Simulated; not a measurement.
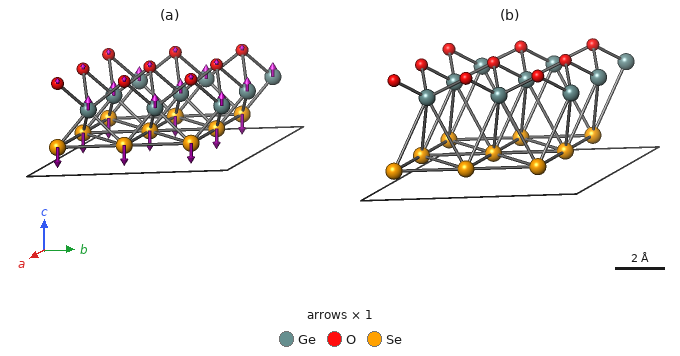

The structure of a slab of composition GeSeO before (left) and after (right) a relaxation, at one scale. The purple arrows give the displacements (the part carried along by the change of the cell is left out), at their true length.

A ball-and-stick model of the 3 × 3 repeat of the cell, outlined in the plane, without the vacuum, seen slightly off an axis.

These are results of DFT, PBE, plane waves, PAW, not measurements.

Input file:
```yaml
crystal:
  lattice:
    - [2.773990515, 0.0, 0.0]
    - [-1.3869952575, 2.4023462558, 0.0]
    - [0.0, 0.0, 18.0]
  atoms:
    - { symbol: Ge, position: [0.3333333333, 0.6666666667, 0.5] }
    - { symbol: O, position: [0.6666666667, 0.3333333333, 0.5752350883] }
    - { symbol: Se, position: [0.6666666667, 0.3333333333, 0.4247649117] }
  periodic: [true, true, false]
kpoints:
  mp_grid: { grid: [12, 12, 1] }
hamiltonian:
  xc: pbe
scf:
  occupations: { method: fermi_dirac, width: 0.02 }
relax:
  f_tol: 0.005
  cell: {}
```

Run as
```bash
dft run input.yaml --threads 4 --pin off --max-ram 5529MiB --backend cpu --events-out ev --progress --plain --runs-dir out
```

> Summarise the run.

The run failed before the relaxation converged. After 7 geometry steps the energy has fallen by 5.683 eV per cell of the calculation. The largest force component goes from 15 to 0.32 eV/Å. The atom that moves furthest relative to the cell and the layer's centre is Se3 (0.88 Å along the normal (−c)). By element the largest moves are Se 0.88 Å, Ge 0.63 Å, O 0.25 Å. In the plane the drawn cell goes a 8.322 → 8.968 Å (+7.8 %), b 8.322 → 8.968 Å (+7.8 %). Near-neighbour distances that change, for instance: Ge1–Se3 2.097 → 3.344 Å, Se3–Se3 2.774 → 2.989 Å, Ge1–O2 2.097 → 1.981 Å. Bond angles that change, for instance: Ge1–O2–Ge1 82.8° → 97.9°, O2–Ge1–O2 82.8° → 97.9°. The program noted that it reset the height of the cell.

The PBE relaxation behind this (3 atoms in its input) lasted 7.2 s of wall time on 4 threads of AMD EPYC 9R45 (Zen 5), with a peak memory of 0.53 GiB. The host was shared, and the program was a development build.
